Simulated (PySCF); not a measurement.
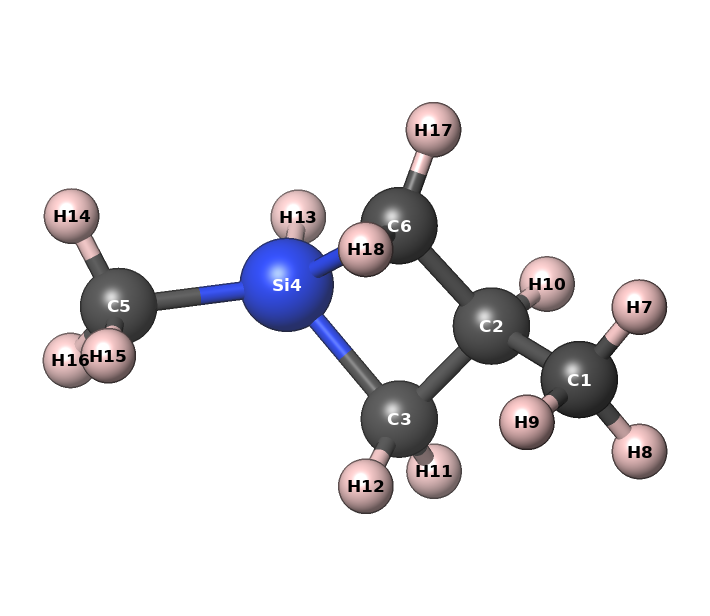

Computed geometry: PBE0-D3(BJ)/def2-SVP optimisation. No frequency run is at hand to confirm it as a minimum. Properties computed with B3LYP/pcJ-1 indirect spin-spin coupling, non-relativistic, gas phase (PySCF 2.14.0). Isotopes: 13C, 1H, 29Si.

Give the spin–spin coupling constants of these pairs, with the number of bonds between them: C3/Si4, Si4/C5, Si4/H13, C2/Si4, Si4/H14, Si4/H11, Si4/H17, Si4/H16, Si4/H18, C1/Si4, Si4/H10.

```tsv
pair	bonds apart	J (Hz)
C3, Si4	1	−41.8
Si4, C5	1	−43.6
Si4, H13	1	−198.5
C2, Si4	2	13.3
Si4, H14	2	6.2
Si4, H11	2	4.7
Si4, H17	2	4.7
Si4, H16	2	6.0
Si4, H18	2	6.0
C1, Si4	3	−17.0
Si4, H10	3	−2.1
```

The B3LYP/pcJ-1 indirect spin-spin coupling run behind this (18 atoms in its input) took 1.7 min on one thread of Arm Neoverse V1, with a peak memory of 1.2 GiB. The host was shared with other jobs, which can slow a run.
